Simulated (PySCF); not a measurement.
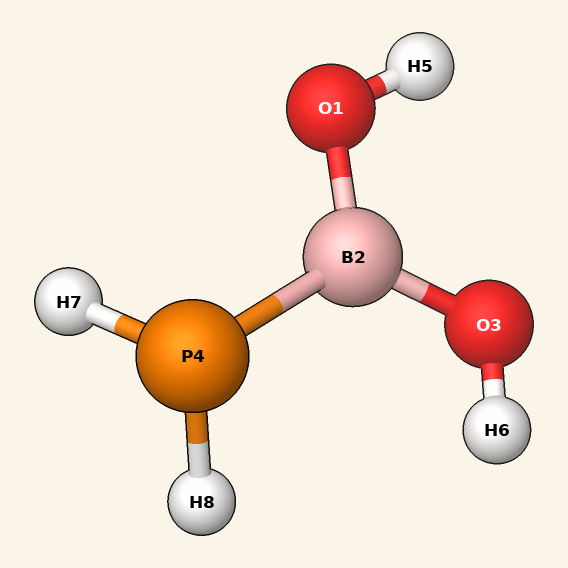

The computed structure is the end point of a PBE0-D3(BJ)/def2-SVP optimisation. No frequency run is at hand to confirm it as a minimum. Properties computed with B3LYP/pcJ-1 indirect spin-spin coupling, non-relativistic, gas phase (PySCF 2.14.0). Isotopes: 11B, 1H, 17O, 31P.

Give the spin–spin coupling constants of these pairs, with the number of bonds between them: O1/O3, B2/H6, B2/H8, O3/P4, H7/H8, O1/H6.

```tsv
pair	bonds apart	J (Hz)
O1, O3	2	−2.2
B2, H6	2	−2.2
B2, H8	2	−4.9
O3, P4	2	8.6
H7, H8	2	−10.0
O1, H6	3	−1.8
```

Cost: the B3LYP/pcJ-1 indirect spin-spin coupling run behind this (8 atoms in its input) needed 15 s of wall time on one thread (processor not recorded).
